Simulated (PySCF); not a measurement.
# Geometry relaxation of C$_{9}$H$_{5}$FMoO$_{3}$ (part 2 of 2)

Continued. System: C$_{9}$H$_{5}$FMoO$_{3}$ (Mo(C6H5F)(CO)3). Method: PBE0-D3(BJ)/def2-SVP geometry optimisation, gas phase (PySCF 2.14.0). It belongs to a series of runs on one base structure; here: arene: C6H6 to C6H5F.

Geometry of the input (Å):
```
Mo 0.0389  -0.0698  -0.7071
C  1.2914  -0.3994  1.1301
F  2.5364  -0.7606  1.1905
C  1.1038  0.9989  1.1505
C  -0.3511  1.3498  1.1186
C  -1.3776  0.4081  1.1678
C  -1.0024  -0.9710  1.1487
C  0.3684  -1.3586  1.1452
H  1.8020  1.7312  1.3082
H  -0.6116  2.4139  1.2576
H  -2.4289  0.6915  1.2921
H  -1.7932  -1.7145  1.2440
H  0.5176  -2.3876  1.2234
C  1.4332  -0.1040  -1.9056
O  2.3947  -0.2161  -2.5885
C  -0.6654  1.3963  -1.9240
O  -1.0538  2.2176  -2.6289
C  -0.8873  -1.2129  -1.9264
O  -1.3779  -2.0191  -2.6117
```

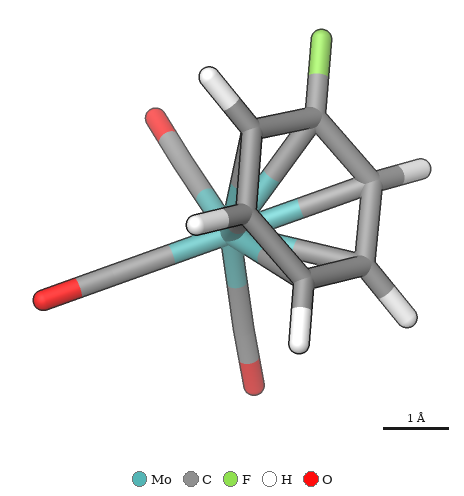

Figure 1. The geometry at step 18 of the log (stick view, seen at a tilt).

Trajectory as extended XYZ, continued
```
19
Properties=species:S:1:pos:R:3:forces:R:3 step=11 energy=-20097.16980
Mo   -0.0487    0.0028   -0.6861    0.0165  -0.0682  -0.0059
C     1.3237   -0.4348    1.1526   -0.0240   0.0027   0.0063
F     2.5730   -0.8695    1.1596    0.0043  -0.0083   0.0028
C     1.0937    0.9630    1.1255   -0.0109   0.0204  -0.0022
C    -0.2460    1.4211    1.1267   -0.0026   0.0053   0.0177
C    -1.3302    0.5059    1.2099    0.0017  -0.0028   0.0095
C    -1.0633   -0.8816    1.1881   -0.0082   0.0017   0.0093
C     0.2744   -1.3722    1.1928    0.0088   0.0125   0.0005
H     1.9401    1.6487    1.0967    0.0052  -0.0071  -0.0027
H    -0.4409    2.4942    1.0937   -0.0078  -0.0018  -0.0114
H    -2.3576    0.8686    1.2256    0.0008   0.0028  -0.0049
H    -1.8902   -1.5934    1.2005    0.0006  -0.0003  -0.0078
H     0.4984   -2.4381    1.2183    0.0174   0.0008   0.0018
C     1.5064   -0.3437   -1.8528   -0.0161   0.0120  -0.0142
O     2.4415   -0.5483   -2.4905    0.0097  -0.0059  -0.0016
C    -0.5846    1.4345   -1.9324    0.0143   0.0205   0.0085
O    -0.9134    2.2770   -2.6452    0.0050  -0.0043   0.0006
C    -1.1036   -1.2110   -1.8294   -0.0136   0.0271  -0.0041
O    -1.7354   -1.9297   -2.4691   -0.0011  -0.0072  -0.0023
19
Properties=species:S:1:pos:R:3:forces:R:3 step=12 energy=-20097.17017
Mo   -0.0461    0.0014   -0.6845    0.0150  -0.0684  -0.0459
C     1.3186   -0.4374    1.1594   -0.0227   0.0442   0.0135
F     2.5665   -0.8749    1.1736    0.0217  -0.0125  -0.0053
C     1.0925    0.9613    1.1281   -0.0073  -0.0113   0.0118
C    -0.2463    1.4224    1.1243    0.0027   0.0025   0.0080
C    -1.3327    0.5094    1.2057   -0.0004   0.0066   0.0146
C    -1.0691   -0.8788    1.1872    0.0016  -0.0008   0.0003
C     0.2676   -1.3721    1.1969   -0.0078   0.0002   0.0053
H     1.9423    1.6424    1.1027    0.0043   0.0095  -0.0067
H    -0.4394    2.4956    1.0859   -0.0066  -0.0021  -0.0039
H    -2.3588    0.8759    1.2171   -0.0022  -0.0044  -0.0052
H    -1.8973   -1.5892    1.1963   -0.0021   0.0019  -0.0038
H     0.4918   -2.4378    1.2255    0.0053  -0.0043   0.0005
C     1.5086   -0.3557   -1.8491    0.0045   0.0043  -0.0202
O     2.4422   -0.5654   -2.4876   -0.0094  -0.0010   0.0128
C    -0.5665    1.4345   -1.9358    0.0115   0.0230   0.0263
O    -0.8861    2.2778   -2.6518    0.0027  -0.0011  -0.0046
C    -1.1075   -1.2024   -1.8326   -0.0146   0.0150  -0.0019
O    -1.7432   -1.9137   -2.4768    0.0036  -0.0013   0.0042
19
Properties=species:S:1:pos:R:3:forces:R:3 step=13 energy=-20097.17054
Mo   -0.0433    0.0000   -0.6838    0.0015  -0.0493  -0.0537
C     1.3145   -0.4390    1.1651   -0.0108   0.0503   0.0128
F     2.5618   -0.8785    1.1844    0.0200  -0.0087  -0.0081
C     1.0908    0.9601    1.1313   -0.0007  -0.0272   0.0190
C    -0.2477    1.4224    1.1234    0.0015   0.0004  -0.0046
C    -1.3351    0.5106    1.2024   -0.0006   0.0109   0.0111
C    -1.0734   -0.8781    1.1855    0.0071  -0.0046  -0.0059
C     0.2627   -1.3727    1.1997   -0.0092  -0.0036   0.0089
H     1.9425    1.6389    1.1079   -0.0003   0.0152  -0.0069
H    -0.4406    2.4955    1.0807   -0.0030  -0.0014   0.0028
H    -2.3606    0.8789    1.2093   -0.0029  -0.0084  -0.0040
H    -1.9025   -1.5875    1.1906   -0.0023   0.0017   0.0003
H     0.4876   -2.4383    1.2304   -0.0034  -0.0043  -0.0005
C     1.5108   -0.3638   -1.8473    0.0127  -0.0059  -0.0117
O     2.4436   -0.5776   -2.4858   -0.0142   0.0032   0.0128
C    -0.5514    1.4363   -1.9361    0.0127   0.0204   0.0268
O    -0.8633    2.2811   -2.6536   -0.0015   0.0062  -0.0063
C    -1.1101   -1.1945   -1.8362   -0.0102   0.0023   0.0014
O    -1.7489   -1.9003   -2.4835    0.0036   0.0028   0.0058
19
Properties=species:S:1:pos:R:3:forces:R:3 step=14 energy=-20097.17109
Mo   -0.0394   -0.0017   -0.6837   -0.0209  -0.0097  -0.0460
C     1.3102   -0.4405    1.1715    0.0056   0.0305   0.0045
F     2.5573   -0.8816    1.1954    0.0058   0.0003  -0.0068
C     1.0879    0.9584    1.1362    0.0075  -0.0291   0.0216
C    -0.2506    1.4210    1.1232   -0.0037  -0.0027  -0.0177
C    -1.3385    0.5097    1.1983   -0.0004   0.0107   0.0027
C    -1.0778   -0.8792    1.1821    0.0094  -0.0083  -0.0106
C     0.2579   -1.3745    1.2019    0.0006  -0.0004   0.0111
H     1.9405    1.6363    1.1152   -0.0061   0.0135  -0.0051
H    -0.4441    2.4938    1.0768    0.0019   0.0001   0.0087
H    -2.3638    0.8788    1.1995   -0.0031  -0.0091  -0.0017
H    -1.9077   -1.5876    1.1823   -0.0008  -0.0002   0.0043
H     0.4834   -2.4400    1.2344   -0.0090  -0.0019  -0.0019
C     1.5141   -0.3721   -1.8461    0.0125  -0.0153   0.0037
O     2.4461   -0.5899   -2.4842   -0.0101   0.0056   0.0056
C    -0.5337    1.4415   -1.9338    0.0161   0.0118   0.0174
O    -0.8368    2.2899   -2.6509   -0.0036   0.0084   0.0009
C    -1.1125   -1.1848   -1.8414   -0.0028  -0.0084   0.0047
O    -1.7553   -1.8841   -2.4918    0.0011   0.0042   0.0046
19
Properties=species:S:1:pos:R:3:forces:R:3 step=15 energy=-20097.17175
Mo   -0.0351   -0.0028   -0.6843   -0.0382   0.0234  -0.0201
C     1.3060   -0.4425    1.1773    0.0191  -0.0029  -0.0074
F     2.5532   -0.8844    1.2048   -0.0111   0.0088  -0.0019
C     1.0841    0.9559    1.1425    0.0105  -0.0181   0.0179
C    -0.2547    1.4180    1.1235   -0.0098  -0.0044  -0.0244
C    -1.3426    0.5068    1.1932    0.0005   0.0050  -0.0060
C    -1.0817   -0.8823    1.1765    0.0064  -0.0096  -0.0119
C     0.2534   -1.3775    1.2022    0.0154   0.0076   0.0118
H     1.9363    1.6347    1.1245   -0.0097   0.0061  -0.0017
H    -0.4491    2.4905    1.0754    0.0060   0.0016   0.0119
H    -2.3682    0.8752    1.1883   -0.0019  -0.0064   0.0015
H    -1.9122   -1.5901    1.1713    0.0015  -0.0031   0.0065
H     0.4793   -2.4430    1.2355   -0.0094   0.0008  -0.0034
C     1.5182   -0.3806   -1.8447    0.0066  -0.0191   0.0161
O     2.4495   -0.6025   -2.4821   -0.0011   0.0052  -0.0035
C    -0.5136    1.4506   -1.9285    0.0181   0.0041   0.0000
O    -0.8072    2.3055   -2.6419   -0.0044   0.0115   0.0075
C    -1.1153   -1.1729   -1.8479    0.0032  -0.0133   0.0052
O    -1.7631   -1.8650   -2.5010   -0.0015   0.0026   0.0019
19
Properties=species:S:1:pos:R:3:forces:R:3 step=16 energy=-20097.17265
Mo   -0.0286   -0.0030   -0.6856   -0.0535   0.0590   0.0150
C     1.2999   -0.4468    1.1846    0.0288  -0.0436  -0.0236
F     2.5473   -0.8889    1.2167   -0.0270   0.0166   0.0061
C     1.0772    0.9507    1.1535    0.0087   0.0040   0.0066
C    -0.2625    1.4114    1.1250   -0.0150  -0.0064  -0.0232
C    -1.3499    0.4996    1.1847    0.0004  -0.0063  -0.0156
C    -1.0873   -0.8895    1.1655    0.0001  -0.0069  -0.0104
C     0.2473   -1.3837    1.1997    0.0292   0.0173   0.0093
H     1.9276    1.6321    1.1417   -0.0098  -0.0054   0.0037
H    -0.4580    2.4838    1.0777    0.0087   0.0023   0.0125
H    -2.3761    0.8658    1.1712    0.0002  -0.0001   0.0060
H    -1.9178   -1.5972    1.1519    0.0046  -0.0065   0.0068
H     0.4732   -2.4492    1.2322   -0.0055   0.0033  -0.0055
C     1.5249   -0.3932   -1.8420   -0.0044  -0.0162   0.0251
O     2.4554   -0.6212   -2.4783    0.0114   0.0019  -0.0129
C    -0.4810    1.4694   -1.9176    0.0187  -0.0059  -0.0193
O    -0.7592    2.3380   -2.6207   -0.0004   0.0079   0.0181
C    -1.1197   -1.1522   -1.8592    0.0081  -0.0130   0.0032
O    -1.7755   -1.8326   -2.5165   -0.0033  -0.0020  -0.0018
19
Properties=species:S:1:pos:R:3:forces:R:3 step=17 energy=-20097.17329
Mo   -0.0174   -0.0007   -0.6881   -0.0611   0.0829   0.0649
C     1.2877   -0.4568    1.1957    0.0384  -0.0800  -0.0413
F     2.5356   -0.8980    1.2366   -0.0366   0.0211   0.0163
C     1.0624    0.9389    1.1755   -0.0008   0.0342  -0.0154
C    -0.2788    1.3968    1.1294   -0.0178  -0.0063  -0.0083
C    -1.3647    0.4835    1.1682    0.0010  -0.0238  -0.0262
C    -1.0979   -0.9056    1.1415   -0.0054   0.0001  -0.0037
C     0.2362   -1.3971    1.1907    0.0288   0.0245   0.0028
H     1.9092    1.6252    1.1780   -0.0057  -0.0199   0.0115
H    -0.4759    2.4692    1.0880    0.0082   0.0025   0.0099
H    -2.3922    0.8454    1.1408    0.0033   0.0100   0.0124
H    -1.9273   -1.6143    1.1118    0.0080  -0.0100   0.0044
H     0.4624   -2.4627    1.2183    0.0024   0.0053  -0.0085
C     1.5369   -0.4140   -1.8362   -0.0161  -0.0051   0.0267
O     2.4658   -0.6536   -2.4702    0.0237  -0.0034  -0.0200
C    -0.4173    1.5087   -1.8930    0.0155  -0.0141  -0.0403
O    -0.6644    2.4058   -2.5715    0.0075   0.0006   0.0264
C    -1.1268   -1.1096   -1.8824    0.0115  -0.0083  -0.0031
O    -1.7964   -1.7677   -2.5484   -0.0047  -0.0103  -0.0084
19
Properties=species:S:1:pos:R:3:forces:R:3 step=18 energy=-20097.17183
Mo   -0.0030    0.0054   -0.6909   -0.0543   0.0775   0.1012
C     1.2695   -0.4729    1.2086    0.0476  -0.0831  -0.0490
F     2.5178   -0.9109    1.2634   -0.0276   0.0178   0.0235
C     1.0383    0.9204    1.2076   -0.0123   0.0587  -0.0399
C    -0.3050    1.3737    1.1382   -0.0145  -0.0031   0.0212
C    -1.3874    0.4571    1.1446    0.0021  -0.0389  -0.0328
C    -1.1129   -0.9316    1.1042    0.0006   0.0092   0.0099
C     0.2212   -1.4179    1.1727   -0.0063   0.0196  -0.0084
H     1.8796    1.6128    1.2343    0.0040  -0.0273   0.0182
H    -0.5045    2.4461    1.1093    0.0035   0.0026   0.0038
H    -2.4162    0.8135    1.1003    0.0061   0.0195   0.0179
H    -1.9389   -1.6428    1.0506    0.0112  -0.0102  -0.0004
H     0.4493   -2.4831    1.1897    0.0121   0.0049  -0.0108
C     1.5525   -0.4363   -1.8282   -0.0222   0.0110   0.0200
O     2.4788   -0.6899   -2.4604    0.0300  -0.0077  -0.0186
C    -0.3259    1.5657   -1.8522    0.0043  -0.0196  -0.0490
O    -0.5257    2.5036   -2.4900    0.0069  -0.0184   0.0201
C    -1.1328   -1.0460   -1.9185    0.0079  -0.0011  -0.0167
O    -1.8175   -1.6734   -2.5986    0.0009  -0.0113  -0.0101
19
Properties=species:S:1:pos:R:3:forces:R:3 step=19 energy=-20097.17312
Mo   -0.0104    0.0039   -0.6898   -0.0544   0.0633   0.0785
C     1.2793   -0.4654    1.2005    0.0312  -0.0733  -0.0424
F     2.5278   -0.9034    1.2479   -0.0276   0.0150   0.0181
C     1.0493    0.9290    1.1927   -0.0092   0.0438  -0.0283
C    -0.2935    1.3833    1.1357   -0.0114  -0.0046   0.0106
C    -1.3768    0.4671    1.1567   -0.0003  -0.0294  -0.0263
C    -1.1044   -0.9214    1.1211   -0.0088   0.0057   0.0040
C     0.2301   -1.4090    1.1788    0.0190   0.0208  -0.0033
H     1.8924    1.6194    1.2087    0.0013  -0.0228   0.0147
H    -0.4924    2.4557    1.1035    0.0035   0.0015   0.0039
H    -2.4054    0.8251    1.1222    0.0048   0.0144   0.0142
H    -1.9312   -1.6325    1.0790    0.0082  -0.0091  -0.0002
H     0.4576   -2.4743    1.1989    0.0096   0.0041  -0.0090
C     1.5455   -0.4201   -1.8325   -0.0184   0.0050   0.0192
O     2.4737   -0.6647   -2.4658    0.0241  -0.0056  -0.0161
C    -0.3738    1.5406   -1.8706    0.0104  -0.0109  -0.0396
O    -0.5982    2.4607   -2.5259    0.0088  -0.0081   0.0189
C    -1.1282   -1.0781   -1.9018    0.0080  -0.0016  -0.0101
O    -1.8042   -1.7224   -2.5748    0.0012  -0.0083  -0.0066
19
Properties=species:S:1:pos:R:3:forces:R:3 step=20 energy=-20097.17314
Mo   -0.0092    0.0127   -0.6905   -0.0284  -0.0077   0.0468
C     1.2765   -0.4726    1.1961   -0.0157  -0.0238  -0.0213
F     2.5262   -0.9043    1.2453   -0.0011  -0.0043   0.0090
C     1.0389    0.9210    1.2048   -0.0173   0.0253  -0.0290
C    -0.3061    1.3701    1.1466    0.0099  -0.0038   0.0324
C    -1.3853    0.4491    1.1531   -0.0016  -0.0182  -0.0103
C    -1.1054   -0.9378    1.1045   -0.0230   0.0109   0.0133
C     0.2304   -1.4196    1.1615    0.0314   0.0104  -0.0080
H     1.8783    1.6150    1.2338    0.0102  -0.0137   0.0125
H    -0.5075    2.4425    1.1299   -0.0063  -0.0027  -0.0074
H    -2.4154    0.8032    1.1214    0.0039   0.0108   0.0097
H    -1.9275   -1.6537    1.0546    0.0012  -0.0036  -0.0082
H     0.4606   -2.4844    1.1686    0.0172  -0.0004  -0.0053
C     1.5508   -0.4070   -1.8298   -0.0084   0.0133  -0.0021
O     2.4803   -0.6488   -2.4624    0.0079  -0.0037   0.0016
C    -0.3566    1.5656   -1.8531    0.0031   0.0094  -0.0120
O    -0.5694    2.5017   -2.4891    0.0046  -0.0081  -0.0107
C    -1.1243   -1.0591   -1.9162    0.0032   0.0098  -0.0102
O    -1.7980   -1.7001   -2.5946    0.0094   0.0001  -0.0009
19
Properties=species:S:1:pos:R:3:forces:R:3 step=21 energy=-20097.17349
Mo   -0.0120    0.0192   -0.6896   -0.0143  -0.0239   0.0021
C     1.2774   -0.4759    1.1896   -0.0427   0.0152   0.0028
F     2.5277   -0.9045    1.2371    0.0196  -0.0133  -0.0018
C     1.0358    0.9174    1.2089   -0.0097   0.0030  -0.0193
C    -0.3102    1.3638    1.1563    0.0184  -0.0048   0.0328
C    -1.3872    0.4400    1.1574   -0.0004  -0.0054   0.0029
C    -1.1038   -0.9459    1.0995   -0.0191   0.0062   0.0120
C     0.2335   -1.4245    1.1507    0.0242  -0.0011  -0.0107
H     1.8746    1.6116    1.2436    0.0100  -0.0012   0.0083
H    -0.5135    2.4359    1.1487   -0.0102  -0.0042  -0.0099
H    -2.4178    0.7931    1.1324    0.0012   0.0030   0.0041
H    -1.9232   -1.6647    1.0463   -0.0025   0.0027  -0.0097
H     0.4668   -2.4887    1.1482    0.0135  -0.0025  -0.0016
C     1.5513   -0.3905   -1.8280    0.0021   0.0105  -0.0122
O     2.4832   -0.6277   -2.4591   -0.0057   0.0003   0.0113
C    -0.3623    1.5745   -1.8497    0.0030   0.0136   0.0145
O    -0.5750    2.5118   -2.4838    0.0032  -0.0105  -0.0185
C    -1.1200   -1.0538   -1.9211    0.0027   0.0099  -0.0052
O    -1.7879   -1.6976   -2.6026    0.0066   0.0024  -0.0020
19
Properties=species:S:1:pos:R:3:forces:R:3 step=22 energy=-20097.17361
Mo   -0.0141    0.0286   -0.6883   -0.0053  -0.0173  -0.0291
C     1.2761   -0.4827    1.1832   -0.0352   0.0435   0.0281
F     2.5275   -0.9074    1.2285    0.0326  -0.0151  -0.0118
C     1.0297    0.9098    1.2189    0.0039  -0.0161  -0.0073
C    -0.3178    1.3517    1.1728    0.0167  -0.0010   0.0213
C    -1.3916    0.4240    1.1628    0.0024   0.0054   0.0135
C    -1.1035   -0.9601    1.0891    0.0048  -0.0035   0.0055
C     0.2363   -1.4341    1.1341   -0.0126  -0.0180  -0.0122
H     1.8676    1.6044    1.2638    0.0039   0.0104   0.0033
H    -0.5252    2.4231    1.1769   -0.0099  -0.0035  -0.0070
H    -2.4228    0.7756    1.1446   -0.0022  -0.0055  -0.0023
H    -1.9195   -1.6820    1.0270   -0.0053   0.0066  -0.0071
H     0.4755   -2.4968    1.1175    0.0035  -0.0036   0.0020
C     1.5531   -0.3667   -1.8254    0.0121   0.0016  -0.0123
O     2.4886   -0.5977   -2.4537   -0.0149   0.0055   0.0137
C    -0.3627    1.5916   -1.8398    0.0027   0.0092   0.0251
O    -0.5712    2.5306   -2.4724   -0.0006  -0.0061  -0.0177
C    -1.1140   -1.0379   -1.9328    0.0017   0.0015  -0.0023
O    -1.7747   -1.6807   -2.6221    0.0018   0.0060  -0.0035
19
Properties=species:S:1:pos:R:3:forces:R:3 step=23 energy=-20097.17378
Mo   -0.0147    0.0312   -0.6878   -0.0085  -0.0036  -0.0221
C     1.2756   -0.4851    1.1822   -0.0123   0.0297   0.0255
F     2.5277   -0.9096    1.2253    0.0158  -0.0074  -0.0105
C     1.0287    0.9070    1.2226    0.0083  -0.0129  -0.0041
C    -0.3191    1.3480    1.1787    0.0100  -0.0016   0.0132
C    -1.3922    0.4196    1.1656    0.0043   0.0064   0.0121
C    -1.1035   -0.9641    1.0867    0.0099  -0.0066   0.0026
C     0.2368   -1.4373    1.1296   -0.0172  -0.0175  -0.0103
H     1.8664    1.6018    1.2702   -0.0010   0.0074   0.0013
H    -0.5278    2.4191    1.1857   -0.0072  -0.0025  -0.0042
H    -2.4236    0.7708    1.1491   -0.0019  -0.0060  -0.0033
H    -1.9192   -1.6860    1.0213   -0.0048   0.0055  -0.0049
H     0.4774   -2.4997    1.1092    0.0007  -0.0013   0.0020
C     1.5533   -0.3591   -1.8251    0.0080  -0.0016  -0.0026
O     2.4898   -0.5879   -2.4524   -0.0078   0.0051   0.0055
C    -0.3631    1.5960   -1.8368    0.0030   0.0009   0.0136
O    -0.5709    2.5330   -2.4725   -0.0019   0.0009  -0.0094
C    -1.1126   -1.0317   -1.9370    0.0021  -0.0012  -0.0019
O    -1.7715   -1.6725   -2.6300    0.0006   0.0061  -0.0025
19
Properties=species:S:1:pos:R:3:forces:R:3 step=24 energy=-20097.17384
Mo   -0.0152    0.0353   -0.6872   -0.0080   0.0086  -0.0079
C     1.2751   -0.4894    1.1808    0.0109   0.0051   0.0160
F     2.5282   -0.9128    1.2204   -0.0059   0.0011  -0.0062
C     1.0266    0.9019    1.2290    0.0105  -0.0048  -0.0017
C    -0.3217    1.3410    1.1880    0.0010  -0.0006   0.0033
C    -1.3935    0.4111    1.1692    0.0042   0.0057   0.0090
C    -1.1031   -0.9716    1.0817    0.0096  -0.0078  -0.0004
C     0.2378   -1.4433    1.1219   -0.0113  -0.0101  -0.0077
H     1.8634    1.5979    1.2810   -0.0048   0.0022  -0.0002
H    -0.5328    2.4115    1.2001   -0.0035  -0.0014  -0.0009
H    -2.4254    0.7608    1.1544   -0.0014  -0.0046  -0.0033
H    -1.9181   -1.6938    1.0109   -0.0036   0.0033  -0.0024
H     0.4807   -2.5051    1.0954   -0.0010   0.0006   0.0015
C     1.5541   -0.3461   -1.8250    0.0014  -0.0029   0.0071
O     2.4920   -0.5702   -2.4518    0.0009   0.0032  -0.0026
C    -0.3636    1.6046   -1.8300    0.0018  -0.0059  -0.0026
O    -0.5705    2.5412   -2.4668   -0.0018   0.0043   0.0025
C    -1.1100   -1.0213   -1.9444    0.0023   0.0003  -0.0013
O    -1.7667   -1.6581   -2.6431   -0.0011   0.0037  -0.0024
```

Key numbers

```tsv
quantity	value
outcome	converged
total energy	−738.557522 hartree
dipole moment	5.31 D
point group	C1
hardware	1 CPU thread, shared host
wall time	9.7 min
peak memory	1.6 GiB
```

Notes

The run takes a singlet; with an open-shell metal another spin state may lie lower.

Hardware: one thread of AMD EPYC 9R45. The machine was shared with other jobs.
